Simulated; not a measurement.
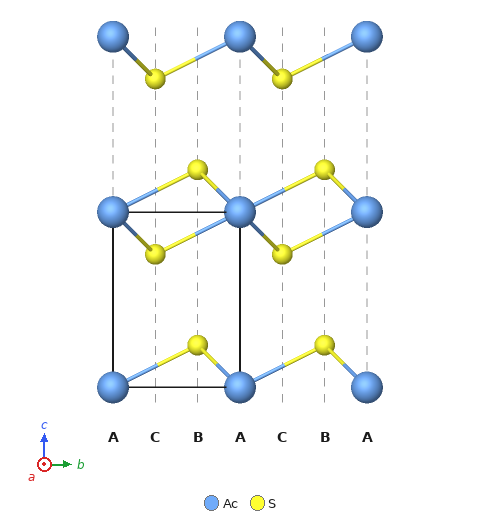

Projection along an edge of the hexagonal mesh, stacking direction c upwards. The dashed lines mark the three columns A (0, 0), B (1/3, 2/3) and C (2/3, 1/3). The sequence starts with the first layer at or above the cell's origin.

System AcS₂; source of the atomic positions: the end point of a relaxation at fixed volume with DFT PBE, scalar-relativistic, plane waves, PAW; the starting structure was generated, so it need not be a known form of this composition.

### List the layers of one repeat.

Ac(A) – S(B) – S(C) (three layers in 5.55 Å).

### How are the S layers alone stacked?

S layers alone: BC, the hexagonal type.

### Which positions between or in the S layers do the other atoms fill?

Ac: one octahedral site in each hexagonal cell. One of the two gaps between S layers is empty, 2.88 Å wide.

### What short polytype symbol fits?

Polytype symbol 1T, the symbol of a layered MX2 polytype (number of slabs in the repeat and lattice).

Run time: the PBE fixed-volume relaxation behind this (3 atoms in its input) needed 64 s (wall time) on 2 threads (processor not recorded). The program was a development build.
